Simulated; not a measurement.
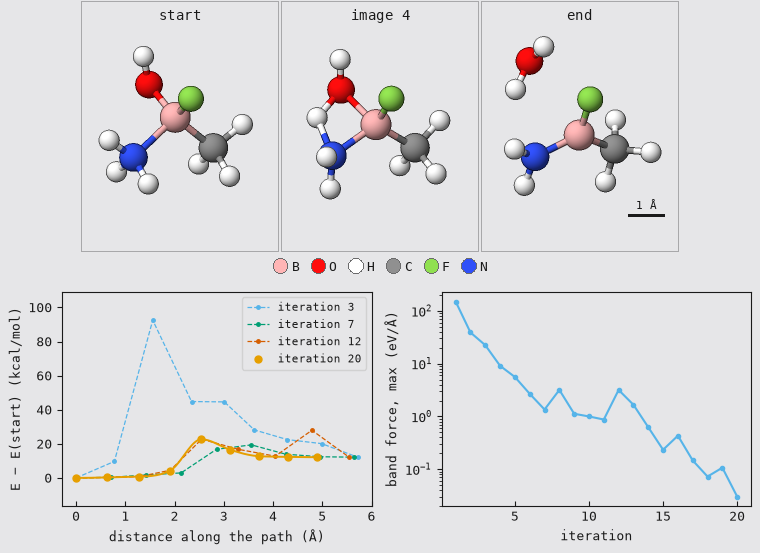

NEB run on CH7BFNO. Images are numbered from 0 (start) to 8 (end). The plot follows the band through its iterations. A ball-and-stick model, seen at a tilt.

Method: RKS PBE0/def2-SVP. Settings: 7 movable images; climbing image; force threshold 0.05 eV/Å; iteration limit 60; starting path through a guess of the saddle point.

How did the profile develop, and is the result final?

Answer. The result is final at these settings. The band converged in 20 iterations. The largest component of the band force went from 150 to 0.03 eV/Å. The climbing image converged on the top of the path. Its vibrational analysis gives one imaginary mode (1119i cm⁻¹), as a transition state must have. The first iteration put the highest image at 692.7 kcal/mol. Forward barrier 22.7 kcal/mol, backward barrier 10.5 kcal/mol, with image 4 at the top; the reaction energy is +12.2 kcal/mol.

Cost: 6.3 min on 2 threads of Arm Neoverse V2, with other jobs on the host, peak memory 0.22 GiB.
